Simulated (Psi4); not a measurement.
# Run report: AlH2Cl, field calculation

The run: field calculation of AlH2Cl, SMILES [H][Al]([H])[Cl]. Method and program: B97-2/pcSseg-1, RKS, in an applied electric field (Psi4 1.11).

The geometry comes from this level: GFN2-xTB.

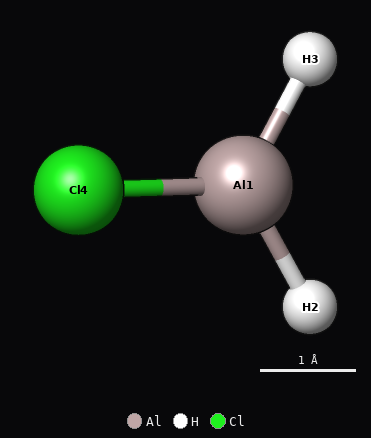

*The structure (ball-and-stick view, seen at a tilt; atoms are numbered from 1 in the order of the input). Sticks mark near contacts.*

## Summary

```csv
quantity,value
outcome,converged
total energy,−703.891148 hartree
basis functions,58
HOMO,−8.27 eV
LUMO,−1.54 eV
dipole moment,0.72 D
hardware,"1 thread of Intel Xeon @ 2.60GHz (Ice Lake), 24 GiB of memory available, shared host"
wall time,2.9 s
peak memory,0.32 GiB
```

## Input file (input.dat)
```
memory 1.6 GB

molecule system {
  0 1
  Al     0.049780     0.082930    -0.002200
  H      1.587020     0.109500     0.013310
  H     -0.651090     1.451440    -0.019500
  Cl    -0.985710    -1.643880     0.008400
  symmetry c1
  no_reorient
  no_com
}

set scf_type df
set perturb_h true
set perturb_with dipole
set perturb_dipole [0.01, 0.0, 0.0]

energy("b97-2/pcSseg-1")
print_variables()
```

Command:
```bash
psi4 input.dat output.dat -n 1
```

## Log
```
Psi4 1.11 release

   => Loading Basis Set <=

    Name: PCSSEG-1
    Role: ORBITAL
    Keyword: BASIS

         ---------------------------------------------------------
                                   SCF
                              RKS Reference
                        1 Threads,   1525 MiB Core
         ---------------------------------------------------------

  ==> Geometry <==

    Molecular point group: c1
    Full point group: C1

    Geometry (in Angstrom), charge = 0, multiplicity = 1:

       Center              X                  Y                   Z               Mass
    ------------   -----------------  -----------------  -----------------  -----------------
         AL           0.049780000000     0.082930000000    -0.002200000000    26.981538530000
         H            1.587020000000     0.109500000000     0.013310000000     1.007825032230
         H           -0.651090000000     1.451440000000    -0.019500000000     1.007825032230
         CL          -0.985710000000    -1.643880000000     0.008400000000    34.968852682000

  Running in c1 symmetry.

  Rotational constants: A =      4.91155  B =      0.12928  C =      0.12596 [cm^-1]
  Rotational constants: A = 147244.53762  B =   3875.64707  C =   3776.25663 [MHz]
  Nuclear repulsion =   72.724702232454462

  Charge       = 0
  Multiplicity = 1
  Electrons    = 32
  Nalpha       = 16
  Nbeta        = 16

  ==> Algorithm <==

  SCF Algorithm Type is DF.
  DIIS enabled.
  MOM disabled.
  Fractional occupation disabled.
  Guess Type is SAD.
  Energy threshold   = 1.00e-06
  Density threshold  = 1.00e-06
  Integral threshold = 1.00e-12

  ==> Primary Basis <==

  Basis Set: PCSSEG-1
    Blend: PCSSEG-1
    Number of shells: 26
    Number of basis functions: 58
    Number of Cartesian functions: 60
    Spherical Harmonics?: true
    Max angular momentum: 2

  ==> DFT Potential <==

   => LibXC <=

    Version 7.1.2

   => Composite Functional: B97-2 <=

    B97-2 Hyb-GGA Exchange-Correlation Functional

    Deriv               =              1
    GGA                 =           TRUE
    Meta                =          FALSE

    Exchange Hybrid     =           TRUE
    MP2 Hybrid          =          FALSE

   => Exchange-Correlation Functionals <=

    1.0000       Becke 97-2

   => Exact (HF) Exchange <=

    0.2100               HF

   => LibXC Density Thresholds  <==

    XC_HYB_GGA_XC_B97_2:  1.00E-14

   => Molecular Quadrature <=

    Radial Scheme          =       TREUTLER
    Pruning Scheme         =           NONE
    Nuclear Scheme         =       TREUTLER

    Blocking Scheme        =         OCTREE
    BS radius alpha        =              1
    Pruning alpha          =              1
    Radial Points          =             75
    Spherical Points       =            302
    Total Points           =          86926
    Total Blocks           =            712
    Max Points             =            256
    Max Functions          =             57
    Weights Tolerance      =       1.00E-15

   => Loading Basis Set <=

    Name: (PCSSEG-1 AUX)
    Role: JKFIT
    Keyword: DF_BASIS_SCF

  ==> Integral Setup <==

  DFHelper Memory: AOs need 0.008 GiB; user supplied 1.009 GiB.
  SCF_SUBTYPE=INCORE selected. In-core MEM_DF algorithm will be used.
  Using in-core AOs.

  ==> MemDFJK: Density-Fitted J/K Matrices <==

    J tasked:                   Yes
    K tasked:                   Yes
    wK tasked:                   No
    Memory [MiB]:              1033
    Algorithm:                 Core
    Schwarz Cutoff:           1E-12
    Mask sparsity (%):       3.7455
    Fitting Condition:        1E-10

   => Auxiliary Basis Set <=

  Basis Set: (PCSSEG-1 AUX)
    Blend: DEF2-UNIVERSAL-JKFIT
    Number of shells: 88
    Number of basis functions: 292
    Number of Cartesian functions: 350
    Spherical Harmonics?: true
    Max angular momentum: 4

  Cached 100.0% of DFT collocation blocks in 0.108 [GiB].

  Perturbing V by 0.010000 mu(x).
  Minimum eigenvalue in the overlap matrix is 3.2322684722E-02.
  Reciprocal condition number of the overlap matrix is 8.6495060755E-03.
    Using symmetric orthogonalization.

  ==> Pre-Iterations <==

  SCF Guess: Superposition of Atomic Densities via on-the-fly atomic UHF (no occupation information).

   -------------------------
    Irrep   Nso     Nmo
   -------------------------
     A         58      58
   -------------------------
    Total      58      58
   -------------------------

  ==> Iterations <==

                           Total Energy        Delta E     RMS |[F,P]|

   @DF-RKS iter SAD:  -703.55821945513912   -7.03558e+02   0.00000e+00
   @DF-RKS iter   1:  -703.84269728710217   -2.84478e-01   6.52578e-03 DIIS/ADIIS
   @DF-RKS iter   2:  -703.87289147053423   -3.01942e-02   4.08558e-03 DIIS/ADIIS
   @DF-RKS iter   3:  -703.89038531531241   -1.74938e-02   6.41440e-04 DIIS/ADIIS
   @DF-RKS iter   4:  -703.89112544720535   -7.40132e-04   1.13269e-04 DIIS/ADIIS
   @DF-RKS iter   5:  -703.89114728040852   -2.18332e-05   1.79093e-05 DIIS
   @DF-RKS iter   6:  -703.89114792100543   -6.40597e-07   1.76647e-06 DIIS
   @DF-RKS iter   7:  -703.89114792708597   -6.08054e-09   3.75058e-07 DIIS
  Energy and wave function converged.

  ==> Post-Iterations <==

   Electrons on quadrature grid:
      Ntotal   =   31.9999966852 ; deviation = -3.315e-06

    Orbital Energies [Eh]
    ---------------------

    Doubly Occupied:

       1A   -101.517451     2A    -56.056012     3A     -9.481265
       4A     -7.237061     5A     -7.233884     6A     -7.232633
       7A     -4.184812     8A     -2.733889     9A     -2.727665
      10A     -2.724810    11A     -0.821152    12A     -0.445436
      13A     -0.367208    14A     -0.349767    15A     -0.342184
      16A     -0.303873

    Virtual:

      17A     -0.056707    18A      0.011963    19A      0.050413
      20A      0.090447    21A      0.118941    22A      0.191655
      23A      0.201896    24A      0.235709    25A      0.433833
      26A      0.441285    27A      0.481122    28A      0.504515
      29A      0.544646    30A      0.550834    31A      0.602668
      32A      0.626548    33A      0.696892    34A      0.734285
      35A      0.739773    36A      0.764196    37A      0.830013
      38A      0.904385    39A      1.014900    40A      1.297317
      41A      1.910128    42A      1.923132    43A      1.970655
      44A      2.044059    45A      2.185427    46A      2.199995
      47A      2.290404    48A      2.418582    49A      2.597918
      50A      3.829696    51A      3.868920    52A      3.938933
      53A     11.795534    54A     11.848228    55A     11.891867
      56A     19.323685    57A     19.350591    58A     19.402826

    Final Occupation by Irrep:
              A
    DOCC [    16 ]
    NA   [    16 ]
    NB   [    16 ]

  @DF-RKS Final Energy:  -703.89114792708597

   => Energetics <=

    Nuclear Repulsion Energy =             72.7247022324544616
    One-Electron Energy =               -1119.0771125232272425
    Two-Electron Energy =                 380.4773090644052331
    DFT Exchange-Correlation Energy =     -38.0160467007184266
    Empirical Dispersion Energy =           0.0000000000000000
    VV10 Nonlocal Energy =                  0.0000000000000000
    Total Energy =                       -703.8911479270858536

Computation Completed

Properties will be evaluated at   0.000000,   0.000000,   0.000000 [a0]

Properties computed using the SCF density matrix

 Multipole Moments:

 ------------------------------------------------------------------------------------
     Multipole            Electronic (a.u.)      Nuclear  (a.u.)        Total (a.u.)
 ------------------------------------------------------------------------------------

 L = 1.  Multiply by 2.5417464519 to convert [e a0] to [Debye]
 Dipole X            :         28.5087866          -28.6747042           -0.1659177
 Dipole Y            :         48.0511240          -47.8231668            0.2279572
 Dipole Z            :         -0.2106746            0.2041093           -0.0065653
 Magnitude           :                                                    0.2820218

 ------------------------------------------------------------------------------------

	total time  =          2 seconds =       0.03 minutes

  Variable Map:
  ----------------------------------------------------------------------------
  "CURRENT ENERGY"              =>    -703.891147927086
  "CURRENT REFERENCE ENERGY"    =>    -703.891147927086
  "DD SOLVATION ENERGY"         =>       0.000000000000
  "DFT FUNCTIONAL TOTAL ENERGY" =>    -703.891147927086
  "DFT TOTAL ENERGY"            =>    -703.891147927086
  "DFT VV10 ENERGY"             =>       0.000000000000
  "DFT XC ENERGY"               =>     -38.016046700718
  "GRID ELECTRONS ALPHA"        =>      15.999998342624
  "GRID ELECTRONS BETA"         =>      15.999998342624
  "GRID ELECTRONS TOTAL"        =>      31.999996685248
  "NUCLEAR REPULSION ENERGY"    =>      72.724702232454
  "ONE-ELECTRON ENERGY"         =>   -1119.077112523227
  "PCM POLARIZATION ENERGY"     =>       0.000000000000
  "PE ENERGY"                   =>       0.000000000000
  "SCF ITERATION ENERGY"        =>    -703.891147927086
  "SCF ITERATIONS"              =>       7.000000000000
  "SCF TOTAL ENERGY"            =>    -703.891147927086
  "TWO-ELECTRON ENERGY"         =>     380.477309064405
  "XC GRID RADIAL POINTS"       =>      75.000000000000
  "XC GRID SPHERICAL POINTS"    =>     302.000000000000
  "XC GRID TOTAL POINTS"        =>   86926.000000000000

  Array Variable Map:
  ----------------------------------------------------------------------------
  "CURRENT DIPOLE"              =>      -0.165917658064 ... -0.006565329120 1 by 3
  "SCF DIPOLE"                  =>      -0.165917658064 ... -0.006565329120 1 by 3
  "SCF TOTAL ENERGIES"          =>    -703.558219455139 ... -703.891147927086 1 by 8

    Psi4 run time: 0:00:01.83
```

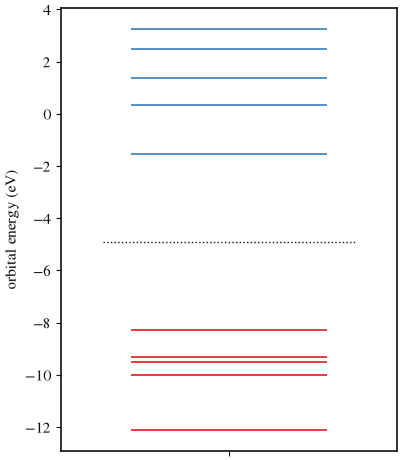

*Orbital energies near the frontier; the dotted line parts filled from empty levels, and levels within 0.02 eV of each other stand side by side.*

Highest filled −8.27 eV, lowest empty −1.54 eV, 6.73 eV apart.
